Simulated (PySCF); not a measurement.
System: C4H3FO2S (SMILES C[C]1OC(=S)O[C+]1F) (charge +1, doublet).

```
atom    x (Å)    y (Å)    z (Å)
   C  -1.5649  -0.7112  -0.1778
   C  -0.2488  -0.0921  -0.0205
   O   0.9031  -0.7910  -0.2183
   C   1.9343   0.0166  -0.0130
   S   3.5304  -0.4223  -0.1439
   O   1.5064   1.2324   0.3153
   C   0.1571   1.1780   0.3160
   F  -0.5105   2.2414   0.6099
   H  -1.5956  -1.6739   0.3356
   H  -1.7645  -0.9225  -1.2324
   H  -2.3416  -0.0527   0.2031
```

Geometry: GFN2-xTB.

Computed with UKS B3LYP, pcH-1 on C F H O S, non-relativistic, mean-field spin-orbit, GIAO in PySCF.

What will maps of the electron density, electron localisation function and spin density show?

C–F (1.29 Å): ρ is about 2.6 e/Å³ halfway; the ELF peaks at about 0.85 between the atoms, as expected for a polar covalent bond.
C–O (1.33 Å): the density is about 2.5 e/Å³ at the midpoint; the ELF peaks at about 0.90 between the atoms (a polar covalent bond).
C–C (1.38 Å): ρ at the midpoint is about 2.2 e/Å³; the ELF peaks at about 0.95 between the atoms, as expected for localised, covalent bonding.
C–S (1.66 Å): ρ at the midpoint is about 1.5 e/Å³; the ELF peaks at about 0.90 between the atoms (localised, covalent bonding).
The unpaired spin (1 electron) lies mostly on S5 (about 0.5), C2 (about 0.1), C7 (about 0.1), O3 (about 0.1) and O6 (about 0.1), in electrons by Hirshfeld's partition, with opposite, polarisation-induced spin on C4.

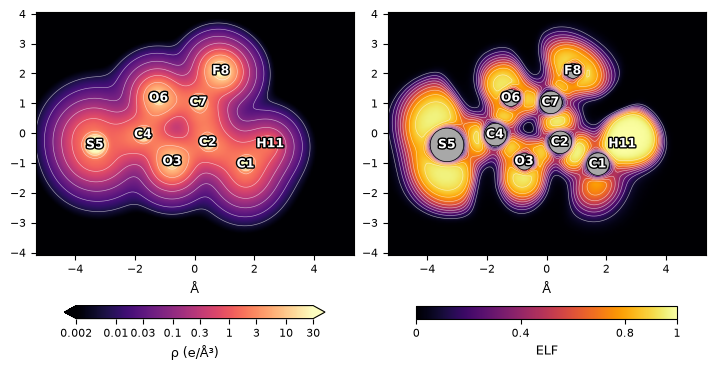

Computed electron density and electron localisation function on the plane of atoms C1, C2 and C7, in this order. Grey discs cover the atomic cores in the ELF map. 

Cost: the PySCF run behind this (11 atoms in its input) needed 44 s of wall time on one thread of Arm Neoverse V2, with a peak memory of 0.92 GiB. The host was shared with other jobs.
